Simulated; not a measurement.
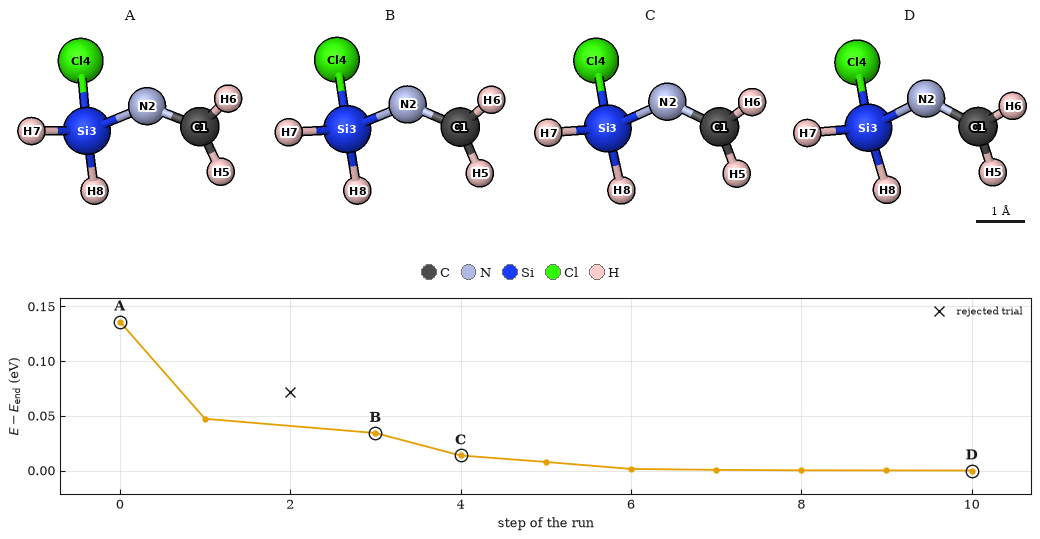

Frames of a relaxation of CH4ClNSi, marked on the history of the run. A ball-and-stick model, seen at a tilt.

The run was meant to prepare an end point of a later path (torsion) calculation, from a guessed geometry; whether the relaxed structure still is that end point isn't judged here.

Computed with RKS PBE0-D4/def2-SVP. (no spin polarisation; force threshold 0.015 eV/Å; at most 40 steps)

**What happens along the run?**

Over 9 accepted moves (10 points after the start) the energy falls by 0.136 eV. Largest force component: 0.83 eV/Å at the start, 0.012 eV/Å at the end. The line search rejected the trial step at point 2 of the run, counted from 0. The atom that moves furthest after the best rigid fit is H8 (0.31 Å). By element the largest moves are H 0.31 Å, N 0.20 Å, Cl 0.13 Å, Si 0.10 Å, C 0.04 Å. Among the contacts that change: Si3–Cl4 2.012 → 2.061 Å, Si3–H8 1.462 → 1.496 Å, Si3–H7 1.456 → 1.485 Å, N2–Si3 1.719 → 1.747 Å. Bond angles that change, for instance: C1–N2–Si3 136.9° → 123.6°, N2–Si3–H8 118.7° → 112.4°, N2–Si3–H7 103.2° → 108.4°. From step 0 to 3: Cl4 moves most (0.11 Å), energy −0.102 eV. From step 3 to 4: H8 moves most (0.10 Å), energy −0.021 eV. From step 4 to 10: H8 moves most (0.15 Å), energy −0.014 eV.

| step | E − E(0), eV | largest force component, eV/Å | note |
| --- | --- | --- | --- |
| 0 | 0.0000 | 0.8258 |  |
| 1 | -0.0889 | 0.2532 |  |
| 2 | -0.0645 | 0.7649 | rejected |
| 3 | -0.1019 | 0.2215 |  |
| 4 | -0.1224 | 0.1655 |  |
| 5 | -0.1283 | 0.4389 |  |
| 6 | -0.1347 | 0.0911 |  |
| 7 | -0.1356 | 0.0817 |  |
| 8 | -0.1360 | 0.0345 |  |
| 9 | -0.1361 | 0.0228 |  |
| 10 | -0.1362 | 0.0116 |  |

Run time: the PBE0-D4/def2-SVP relaxation behind this (8 atoms in its input) took 43 s of wall time on one thread of Arm Neoverse V1, with a peak memory of 0.16 GiB. The command was `dft run input.yaml --threads 1 --pin off --max-ram 2048MiB --backend cpu --events-out ev --progress --plain --runs-dir out`. The host was shared with other jobs. The program was a development build.
